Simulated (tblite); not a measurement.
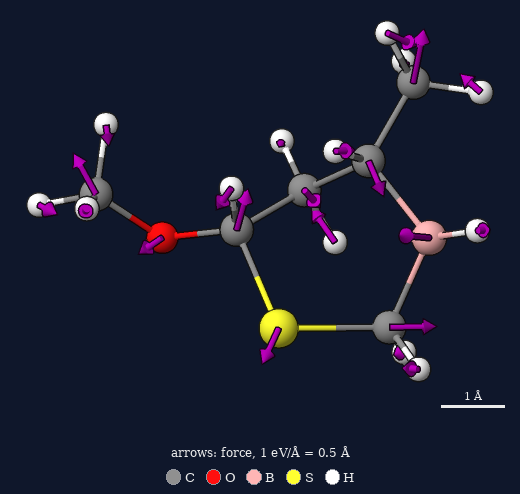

Starting geometry of C6H13BOS with the computed forces as purple arrows. The picture is a ball-and-stick view, seen face on.

Level of theory: tblite 0.8.0, GFN2-xTB geometry optimisation, gas phase. 

Q: What follows when this structure is relaxed?

A: It isn't relaxed: the largest force vector, on a C atom, is 2.09 eV/Å. The final displacements have little in common with the starting forces (cosine between the two patterns 0.13). The atom that moves furthest after the best rigid fit is an H atom (1.74 Å). By element the largest moves are H 1.74 Å, S 1.06 Å, C 0.92 Å, B 0.71 Å, O 0.36 Å. Near-neighbour distances that change, for instance: B–S 2.823 → 1.987 Å, C–S 1.813 → 1.878 Å, C–H 1.136 → 1.089 Å, C–C 1.497 → 1.530 Å. Among the angles between lasting bonds that change: B–C–S 112.3° → 71.1°, B–C–H 111.4° → 125.2°, B–C–H 107.0° → 120.5°. Groups turn about C–S by about 55°, C–S by about 50°, C–C by about 50°. After 154 geometry steps the energy has fallen by 1.744 eV. Cost: 1.4 s on 1 thread of Arm Neoverse V1 (shared host).
